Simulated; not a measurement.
**Single-point calculation of ScAl**

The run: single-point calculation of ScAl (Fm-3m, 8 atoms in the cell). Method and program: DFT PBE, scalar-relativistic, plane waves, PAW, no spin polarisation.

The structure was made by a generator, so it may or may not be a known phase. Figures and captions count atoms from 1; the log counts them from 0 in places.

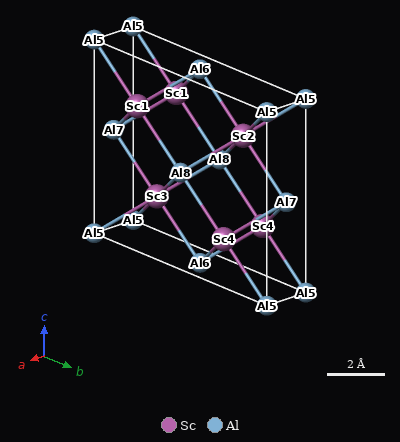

**Figure 1.** The structure (ball-and-stick view of the cell of the calculation, seen slightly off an axis; atoms are numbered from 1 in the order of the input). Near neighbours in the crystal (not all of them lie inside the picture): Sc has 6 Al at 2.83 Å; Al has 6 Sc at 2.83 Å.

### Input file
```yaml
crystal:
  lattice:
    - [0.0, 2.8297428235, 2.8297428235]
    - [5.6594856469, 2.8297428235, -2.8297428235]
    - [-5.6594856469, 2.8297428235, -2.8297428235]
  atoms:
    - { symbol: Sc, position: [1.0, 0.25, 0.75] }
    - { symbol: Sc, position: [0.5, 0.75, 0.75] }
    - { symbol: Sc, position: [0.5, 0.25, 0.25] }
    - { symbol: Sc, position: [0.0, 0.75, 0.25] }
    - { symbol: Al, position: [0.0, 0.0, 1.0] }
    - { symbol: Al, position: [0.5, 0.5, 0.0] }
    - { symbol: Al, position: [0.5, 1.0, 0.5] }
    - { symbol: Al, position: [0.0, 0.5, 0.5] }
basis:
  ecutwfc: 420
kpoints:
  mp_grid: { grid: [6, 4, 4] }
hamiltonian:
  xc: pbe
scf:
  occupations: { method: gaussian, width: 0.2 }
  lower_state_search: "off"
output:
  forces: true
  stress: true
  eigenvalues: true
```

Run as:
```bash
dft run input.yaml --threads 1 --pin off --max-ram 2560MiB --backend cpu --events-out ev --progress --plain --runs-dir out
```

### What the program printed
```
Engine: dft, x86_64-unknown-linux-gnu
Pseudopotentials: kind: paw
Pseudopotential: Sc, paw, valence charge 11, recommended cutoff 420 eV (normal), Sc.paw
Pseudopotential: Al, paw, valence charge 3, recommended cutoff 420 eV (normal), Al.paw
Functional definition: PBE
  parameter kappa = 0.804
  parameter beta = 0.06672455060314922
  exchange = pbe_x(kappa = kappa, mu = beta*pi^2/3)
  correlation = pbe_c(beta = beta)
Crystal: 8 atoms, lattice volume = 181.272 Å³
Basis set: ecut = 420 eV, 3559 PW (Γ), exchange–correlation on 54×96×96 points (8 copies of the dense FFT grid, shifted against one another)
Bands: 36, of which v1, the nominal top of the filled ones, is band 28 counted from 1 (27 counted from 0)
Symmetry: 32 space group operations
Space group: Fm-3m (ITA 225), of the structure as read, at distance tolerance 5.7e-5 Å
k-points: 28 of 96
Non-local potential: Sc, projectors of the file, l = 0: 3, l = 1: 2, l = 2: 3, l = 3: 1
Non-local potential: Al, projectors of the file, l = 0: 2, l = 1: 2, l = 2: 1
PAW form: soft (Blöchl's): semilocal exchange-correlation on the pseudo side does not see the compensation charge
PAW one-centre angular grid: Sc, 590 points (default); XC on 64 Gauss nodes
PAW one-centre angular grid: Al, 110 points (default); XC on 64 Gauss nodes
Initial density: superposition of atomic densities (neutral atoms: chi_scale 0, normalization atom), corrected by the library's trained network
Initial wavefunctions: pseudopotential atomic-orbital guess
Functional: x = pbe(κ = 0.804, μ = 0.2195149727645171), c = pbe(β = 0.06672455060314922)
SCF iter   1: F=—  HF=-10692.356012 eV  |F-HF|=—  |Δ(HF+E_count)|=         —  Δρ=2.52e-3  dr2=2.51e-2  ethr=1.77e-3  ⟨swp⟩=4.8  Hψ=4117  notcnv=0
preconditioner: auto → Kerker (q_TF=auto, 2.243 Å⁻¹)  [metal: Δε(μ)=0.000 eV  Ē_g=3.493 eV  σ=0.200 eV  W_gap=0.00  n_scr=36 (ndim 8)  ℏωp=13.5 eV  f_vac=0.000  D(μ)=13.30/eV (n_scr^D=146)]
SCF iter   2: F=—  HF=-10692.350438 eV  |F-HF|=—  |Δ(HF+E_count)|=   5.57e-3  Δρ=1.38e-3  dr2=7.21e-3  ethr=4.49e-5  ⟨swp⟩=2.0  Hψ=1379  notcnv=0
SCF iter   3: F=—  HF=-10692.348352 eV  |F-HF|=—  |Δ(HF+E_count)|=   2.09e-3  Δρ=3.76e-4  dr2=5.25e-4  ethr=1.29e-5  ⟨swp⟩=2.0  Hψ=1366  notcnv=0
SCF iter   4: F=—  HF=-10692.348160 eV  |F-HF|=—  |Δ(HF+E_count)|=   1.92e-4  Δρ=7.29e-5  dr2=1.39e-5  ethr=9.37e-7  ⟨swp⟩=2.0  Hψ=1395  notcnv=0
SCF iter   5: F=—  HF=-10692.348196 eV  |F-HF|=—  |Δ(HF+E_count)|=   3.58e-5  Δρ=1.55e-5  dr2=3.28e-7  ethr=2.48e-8  ⟨swp⟩=2.0  Hψ=1386  notcnv=0
SCF iter   6: F=-10692.348196 eV  HF=-10692.348196 eV  |F-HF|=2.48e-9  |Δ(HF+E_count)|=   6.43e-9  Δρ=2.54e-6  dr2=1.21e-8  ethr=1.79e-10  ⟨swp⟩=7.6  Hψ=3843  notcnv=0
SCF 1 converged in 6 iterations: F = -10692.348196 eV  dr2 = 1.21e-8
  greatest PAW one-centre occupation: 0.998 electrons in one spin orbital (limit 2), on the Sc atom at site 3 (counted from 0), in its partial waves of l = 0
SCF converged after 6 iterations
Free energy (F): -10692.348196 eV
Harris-Foulkes:  -10692.348196 eV  (|F-HF|=2.48e-9)
Internal energy: -10692.081747 eV  (E = F + TS)
E sigma→0 (E₀):  -10692.214971 eV
Entropy (-TS):   -0.266449 eV (-33.306 meV/atom)
Fermi energy:    7.275616 eV
--- Per-component energies (eV) ---
  E_band       = -718.324990
  E_kinetic    = 1127.005175
  E_local      = -3951.968074  (includes V_loc(G=0)·N_el)
  E_nonlocal   = 379.166660
  E_hartree    = 1417.307303
  E_xc         = -571.536030
  E_vxc        = -625.905844  (∫ρ·V_xc dr)
  E_paw        = -5693.052828  (= ΣΔE_a)
  E_vpaw       = -481.243660  (= ΣTr[D̂ρ^β])
  E_aug_tail   = 0.000032  (compensation charges beyond the density's cutoff)
  E_ewald      = -3399.003985
  E_smearing   = -0.266449  (= −TS)
  E_closure    = 0.000000  (closes the sum)
  Σ components = -10692.348196   (vs F -10692.348196, Δ=0.00e0)
--- Forces (eV/Å), atoms counted from 1 ---
  atom   1  Sc     0.00000000     0.00000000     0.00000000
  atom   2  Sc     0.00000000     0.00000000     0.00000000
  atom   3  Sc     0.00000000     0.00000000     0.00000000
  atom   4  Sc     0.00000000     0.00000000     0.00000000
  atom   5  Al    -0.00000000    -0.00000000    -0.00000000
  atom   6  Al     0.00000000     0.00000000    -0.00000000
  atom   7  Al     0.00000000     0.00000000     0.00000000
  atom   8  Al    -0.00000000    -0.00000000    -0.00000000
  max |Σ_I F_I| component: 3.23e-27 eV/Å
--- Stress (GPa, compression-positive) ---
       -0.041830       0.000000      -0.000000
        0.000000       0.149920      -0.010994
       -0.000000      -0.010994       0.149920
  P = ⅓ Tr σ = 0.0860 GPa (0.860 kbar)
--- Band table (eV; the first three rows and the last of 28) ---
  k-point 0: bands = ["-42.1022", "-42.0981", "-42.0981", "-42.0968", "-20.7810", "-20.7810", "-20.7776", "-20.7489", "-20.7438", "-20.7360", "-20.7360", "-20.7331", "-20.7331", "-20.7280", "-20.7263", "-20.7230", "0.0134", "2.8781", "2.8781", "2.8789", "4.0032", "4.0032", "5.2859", "6.8812", "7.1557", "7.1557", "7.1573", "7.1573", "8.3417", "8.3437", "8.3445", "8.7241", "8.7244", "8.7716", "8.7730", "9.3441"]
  k-point 1: bands = ["-42.1016", "-42.0987", "-42.0979", "-42.0970", "-20.7775", "-20.7741", "-20.7727", "-20.7470", "-20.7463", "-20.7379", "-20.7377", "-20.7348", "-20.7329", "-20.7320", "-20.7292", "-20.7260", "0.2422", "1.9400", "2.7818", "2.8125", "4.3953", "5.1451", "5.4203", "6.5902", "6.8850", "7.2780", "7.3056", "7.3071", "7.9103", "8.2114", "8.2521", "8.2526", "8.6344", "8.6360", "8.6367", "9.5529"]
  k-point 2: bands = ["-42.1002", "-42.1002", "-42.0974", "-42.0974", "-20.7716", "-20.7716", "-20.7527", "-20.7527", "-20.7463", "-20.7463", "-20.7424", "-20.7424", "-20.7320", "-20.7320", "-20.7291", "-20.7291", "0.9082", "0.9082", "2.7316", "2.7316", "5.1842", "5.1842", "6.4003", "6.4003", "6.7031", "6.7031", "7.6360", "7.6360", "7.7248", "7.7248", "7.7262", "7.7262", "9.0120", "9.0120", "9.0151", "9.0151"]
  k-point 27: bands = ["-42.0981", "-42.0981", "-42.0968", "-42.0968", "-20.7843", "-20.7843", "-20.7770", "-20.7770", "-20.7472", "-20.7472", "-20.7461", "-20.7461", "-20.7349", "-20.7349", "-20.7309", "-20.7309", "2.8767", "2.8767", "2.8790", "2.8790", "4.0053", "4.0053", "5.2860", "5.2860", "6.8808", "6.8808", "7.1565", "7.1565", "7.1579", "7.1579", "8.7723", "8.7723", "8.7724", "8.7724", "9.3438", "9.3438"]
```

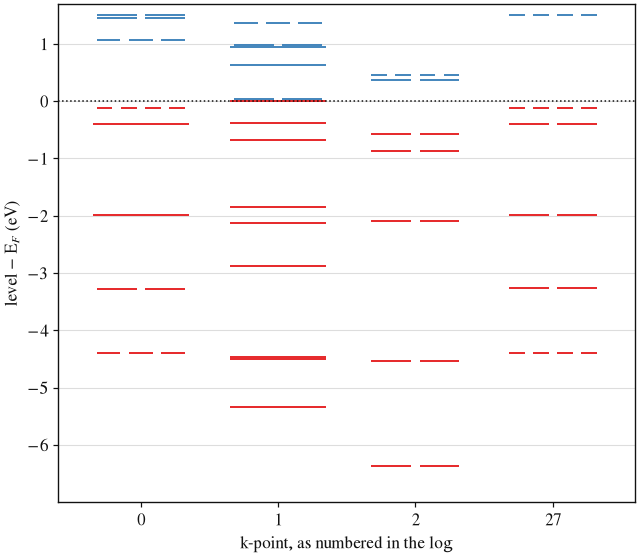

**Figure 2.** Kohn–Sham levels near the Fermi level (dotted) at the few k-points that the log prints; levels within 0.02 eV of each other stand side by side. The system is metallic on the full mesh.

### Key numbers

| quantity | value |
| --- | --- |
| outcome | converged |
| space group (tolerance 0.01 Å) | Fm-3m (225) |
| electrons treated | 56 |
| free energy | −10692.3482 eV |
| Fermi energy | 7.276 eV |
| gap on the k-point mesh | none (metallic) |
| pressure | 0.09 GPa |
| largest force (length of the vector) | under 0.001 eV/Å |
| hardware | 1 thread of Intel Xeon @ 2.50GHz (Skylake/Cascade Lake), 12 GiB of memory available, shared host |
| wall time | 14 s |
| peak memory | 0.51 GiB |
